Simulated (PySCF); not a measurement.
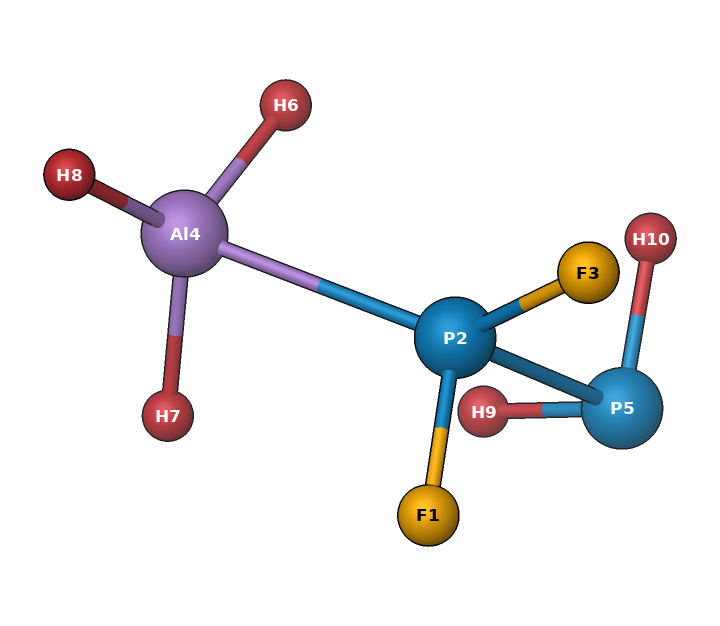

The computed structure is the end point of a GFN2-xTB optimisation. No frequency run is at hand to confirm it as a minimum. Properties computed with B3LYP/pcJ-1 indirect spin-spin coupling, non-relativistic, gas phase (PySCF 2.14.0). Isotopes: 27Al, 19F, 1H, 31P.

Give the spin–spin coupling constants of these pairs, with the number of bonds between them: P2/H6, F3/Al4, F1/H10, F3/H10, F3/H8.

```tsv
pair	bonds apart	J (Hz)
P2, H6	2	76.6
F3, Al4	2	−11.7
F1, H10	3	38.3
F3, H10	3	−0.5
F3, H8	3	−1.8
```

Density functionals are unreliable for couplings to fluorine, so those rows may be far off.

The geometry is semi-empirical. Around Al, P such bond lengths and angles can be off by a tenth of an ångström or more and by several degrees, and values that hang on the shape move with them.

Run time: the B3LYP/pcJ-1 indirect spin-spin coupling run behind this (10 atoms in its input) needed 35 s (wall time) on one thread of Arm Neoverse V2, with a peak memory of 0.8 GiB. The host was shared with other jobs, which can slow a run.
